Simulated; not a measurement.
ZrNH3BrCl2F: several calculations on one system

## 1. Relaxation

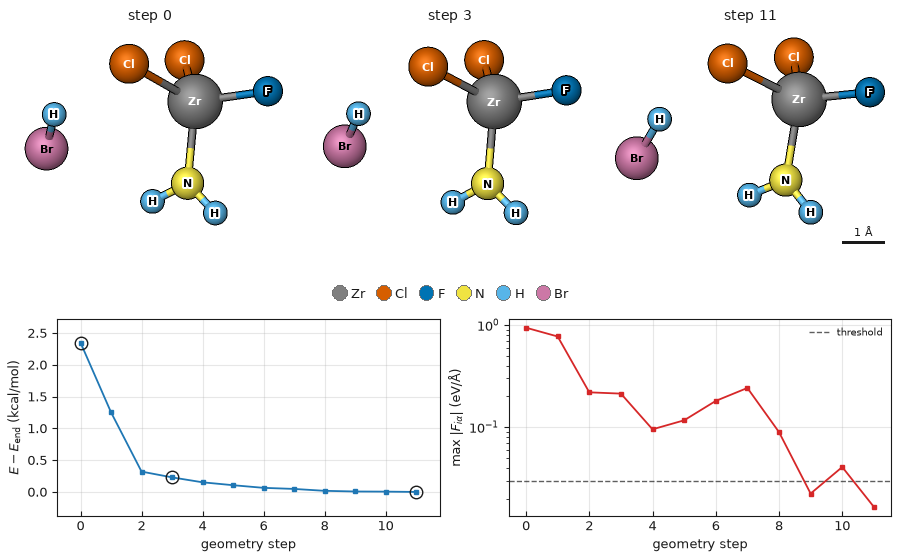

Frames of a relaxation of ZrNH3BrCl2F, marked on the history of the run. A ball-and-stick model, seen face on.

The run was meant to prepare an end point of a later path (reaction) calculation, from a guessed geometry; whether the relaxed structure still is that end point isn't judged here.

Computed with RKS PBE/def2-SVP. (no spin polarisation; force threshold 0.03 eV/Å; at most 50 steps)

Q: What happens along the run?

A: The largest move after the best rigid fit is that of the Br atom, 0.44 Å. By element the largest moves are Br 0.44 Å, Cl 0.26 Å, H 0.18 Å, F 0.17 Å, Zr 0.11 Å, N 0.10 Å. Among the contacts that change: Cl–Zr 2.490 → 2.399 Å, Br–H 1.509 → 1.452 Å, F–Zr 1.897 → 1.902 Å. Among the angles between lasting bonds that change: Cl–Zr–N 110.6° → 107.4°, Cl–Zr–F 109.3° → 112.4°, Cl–Zr–Cl 111.9° → 109.1°. Over 11 geometry steps the energy falls by 2.35 kcal/mol. Largest force component: 0.94 eV/Å at the start, 0.017 eV/Å at the end. Cost: 25 s on 4 threads of Arm Neoverse V2, with other jobs on the host, peak memory 0.23 GiB. From step 0 to 3: a Cl atom moves most (0.11 Å), energy −2.12 kcal/mol. From step 3 to 11: the Br atom moves most (0.41 Å), energy −0.23 kcal/mol.

| step | E − E(0), kcal/mol | largest force component, eV/Å |
| --- | --- | --- |
| 0 | 0.00 | 0.9409 |
| 1 | -1.10 | 0.7719 |
| 2 | -2.03 | 0.2192 |
| 3 | -2.12 | 0.2129 |
| 4 | -2.20 | 0.0952 |
| 5 | -2.24 | 0.1166 |
| 6 | -2.28 | 0.1806 |
| 7 | -2.30 | 0.2419 |
| 8 | -2.33 | 0.0894 |
| 9 | -2.34 | 0.0224 |
| 10 | -2.34 | 0.0407 |
| 11 | -2.35 | 0.0166 |

Limits of the set-up: the start holds two separate molecules, 2.6 Å apart at their closest, whose relative position is a soft coordinate and is computed without a dispersion correction.

## 2. Relaxation

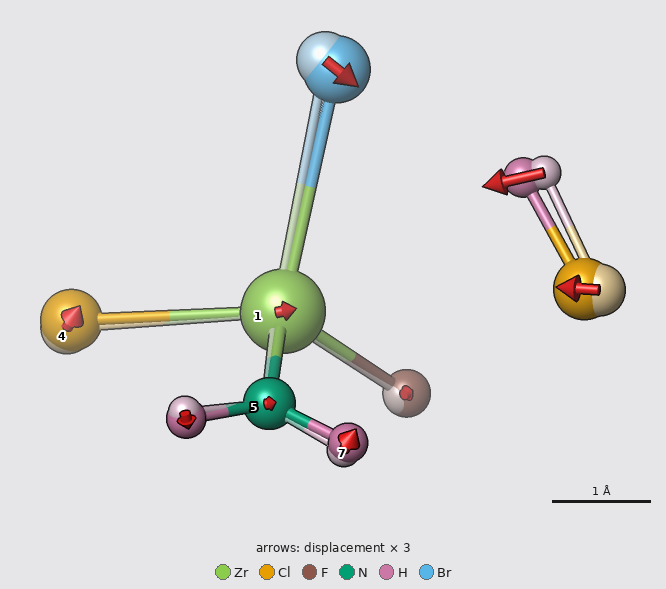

This is a relaxation of ZrNH3BrCl2F. The starting structure is drawn faded, the final one solid; red arrows show the displacements, 3 times their true length. The two geometries are superimposed by the best rigid fit.

A ball-and-stick model, seen from a free direction.

The run was meant to prepare an end point of a later path (reaction) calculation, from a guessed geometry; whether the relaxed structure still is that end point isn't judged here.

All numbers below come from RKS PBE/def2-SVP.

Input file:
```yaml
crystal:
  periodic: [false, false, false]
  atoms:
    - { symbol: Zr, position_ang: [-0.786735, 0.373328, -0.409442] }
    - { symbol: Cl, position_ang: [0.144869, -1.325417, 2.765293] }
    - { symbol: F, position_ang: [0.996264, 0.849381, 0.046633] }
    - { symbol: Cl, position_ang: [-1.44086, 1.353002, -2.444461] }
    - { symbol: "N", position_ang: [-0.904759, -1.606875, -0.687007] }
    - { symbol: H, position_ang: [-1.548027, -2.106053, -1.318373] }
    - { symbol: H, position_ang: [-0.31652, -2.291374, -0.187018] }
    - { symbol: Br, position_ang: [-2.563305, 1.120618, 1.437749] }
    - { symbol: H, position_ang: [-0.958428, -0.57181, 2.892725] }
basis:
  gaussian: { orbitals: def2-SVP }
hamiltonian:
  xc: pbe
relax:
  f_tol: 0.03
  max_steps: 50
```

Run as
```bash
dft run input.yaml --threads 4 --pin off --max-ram 5120MiB --backend cpu --events-out ev --progress --plain --runs-dir out
```

**Which element moves most?**

Hydrogen: up to 0.23 Å, against 0.16 Å for chlorine.

**What did the optimiser do to the structure, and how much energy did it gain?**

After 8 geometry steps the energy has fallen by 2.18 kcal/mol. Largest force component: 0.75 eV/Å at the start, 0.025 eV/Å at the end. The forces were under the threshold at step 5 (counted from 0), but the run went on from there. The atom that moves furthest after the best rigid fit is H9 (0.23 Å). By element the largest moves are H 0.23 Å, Cl 0.16 Å, Br 0.15 Å, Zr 0.08 Å, F 0.05 Å, N 0.04 Å. Some distances before and after: Zr1–H9 3.439 → 3.153 Å, Zr1–Cl2 3.719 → 3.488 Å, Zr1–Br8 2.670 → 2.569 Å, Cl2–H9 1.342 → 1.318 Å.

Limits of the set-up: the start holds two separate molecules, 2.7 Å apart at their closest, whose relative position is a soft coordinate and is computed without a dispersion correction.

## 3. Path

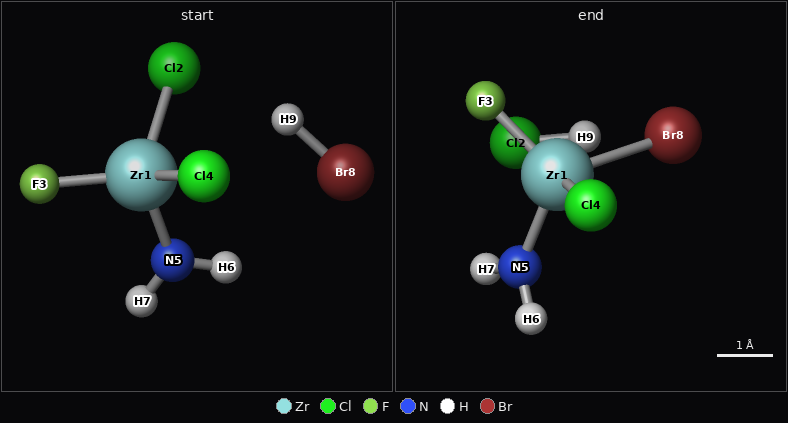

The two relaxed end points of a path for ZrNH$_{3}$BrCl$_{2}$F, made up at the start of ZrNH₂Cl₂F and HBr. Style: ball-and-stick. Shown at a tilt.

All numbers below come from RKS PBE/def2-SVP.

Set-up: 5 movable images; climbing image; force threshold 0.05 eV/Å; iteration limit 60.

Start:
```xyz
9

Zr    0.2421    0.0673   -0.1243
Cl    0.1584    0.1943    2.2696
F     1.9923   -0.3022   -0.7711
Cl   -0.6592    2.0541   -1.0364
N    -0.8981   -1.4799   -0.6810
H    -1.8972   -1.5352   -0.4273
H    -0.6278   -2.3247   -1.1998
Br   -3.5053   -0.5798    1.7684
H    -2.1827   -0.2992    2.2981
```

End:
```xyz
9

Zr   -0.6323    0.4049   -0.2235
Cl   -0.1927   -1.6531    2.5584
F     1.1673    0.6540    0.3527
Cl   -1.1100    1.6911   -2.1349
N    -0.9686   -1.4891   -0.7917
H    -1.5552   -1.8042   -1.5745
H    -0.5695   -2.3054   -0.3104
Br   -2.3234    1.0952    1.5835
H    -1.1931   -0.7985    2.6366
```

Question: Predict the minimum-energy path and its barrier.

Answer: Forward barrier 0.152 eV, backward barrier 0.097 eV, with image 3 at the top; the reaction energy is +0.055 eV. Breaking: Br8–H9 (1.45 → 1.71 at the top → 2.44 Å), Zr1–Cl2 (2.40 → 2.63 at the top → 3.49 Å). Forming: Cl2–H9 (2.39 → 1.58 at the top → 1.32 Å), Zr1–Br8 (4.25 → 2.84 at the top → 2.57 Å). The band converged in 14 iterations. The largest component of the band force went from 53 to 0.023 eV/Å. The climbing image converged on the top of the path. Its vibrational analysis gives one imaginary mode (107i cm⁻¹), as a transition state must have.

Energies of the converged images:

```
image  path (Å)  E (eV)
    0      0.00   0.000
    1      0.76   0.012
    2      1.51   0.055
    3      2.27   0.152
    4      3.22   0.096
    5      4.18   0.066
    6      5.13   0.055
```

The geometry at the top of the path:

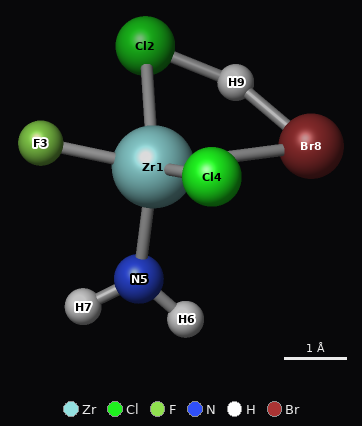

Limits of the set-up: the start holds two separate molecules, 2.4 Å apart at their closest, whose relative position is a soft coordinate and is computed without a dispersion correction.
